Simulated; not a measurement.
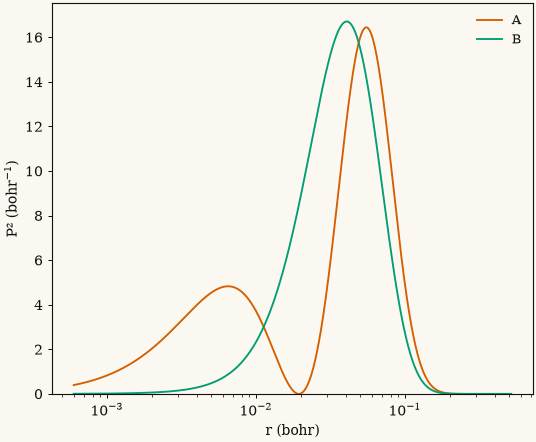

System: the polonium ion Po⁷²⁺, configuration [Ne] 3s2. Computed with the in-house radial solver: Dirac Kohn-Sham, PBE, spin-unpolarised, spherical densities, finite nucleus.

The plot shows the radial probability densities P² (large components) of 2s and 2p1/2.

Question: Which curve belongs to which orbital?

Answer: A is 2s; B is 2p1/2. 2p1/2: outer maximum at 0.0401 bohr, ⟨r⟩ = 0.0521 bohr, 0 nodes, eigenvalue −22.65 keV; 2s: outer maximum at 0.0551 bohr, ⟨r⟩ = 0.0638 bohr, 1 node, eigenvalue −23.19 keV.

The run behind this took 0.05 s on one thread (processor not recorded).
